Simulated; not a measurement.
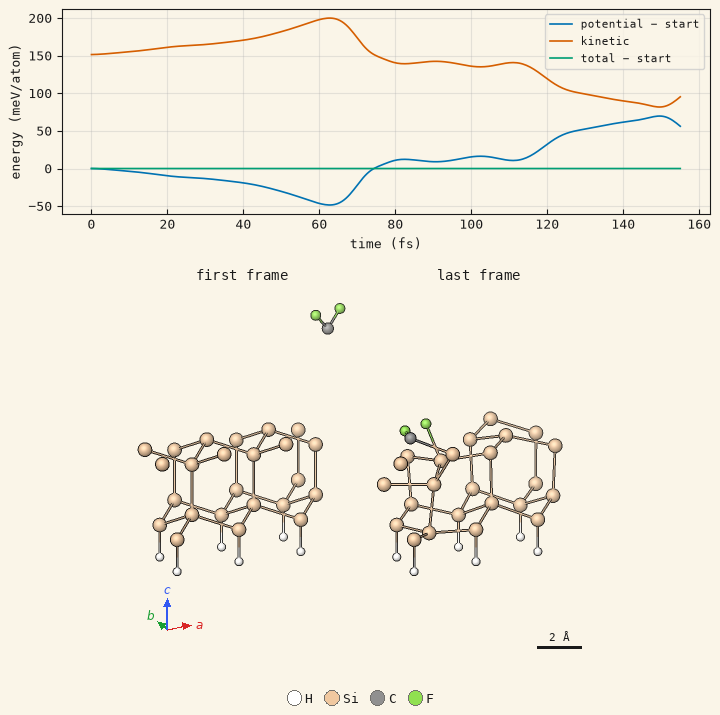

First-principles dynamics of CF2 on Si(111), underside capped with H (33 atoms in the cell), 155 fs long. A ball-and-stick model of the simulation cell, with the vacuum cut short, seen slightly off an axis. Bonds to atoms that aren't drawn are left out.

Level of theory: DFT PBE-D3(BJ), scalar-relativistic, plane waves, PAW. Settings: plane-wave cutoff 420 eV; k-point mesh 1 × 2 × 1; Fermi-Dirac smearing 0.05 eV; low-accuracy preset; 12 atoms held fixed; constant energy (NVE); time step 0.5 fs; at the start 3 atoms move with typed velocities and the others are at rest.

Question: Is this trajectory numerically sound?

Answer: The total energy stays between −0.03 and 0.0087 meV per atom of its start. A straight-line fit has a slope that amounts to −0.0057 meV per atom over 155 fs (under 0.1 % of the mean kinetic energy), its mean offset in the second half is under 0.1 %, and the ripple about the line is under 0.1 % of the kinetic energy's fluctuation. With a drift under 2 % and a ripple under 7 %, the integration is accurate. Over the second half the temperature averages 1438 K (spread ±279 K). The potential energy still changes at the end, so equilibrium isn't shown. The potential energy in the second half lies on average 33.2 meV per atom above the first frame.

Limits of the set-up: the program's low-accuracy preset was used; the periodic images lie only 7.7 Å apart, so the values are limited by the cell's size.

The run took 63 min on 2 threads of Arm Neoverse N1, on a shared host, peak memory 2 GiB.

PAW datasets: the set soft_1.
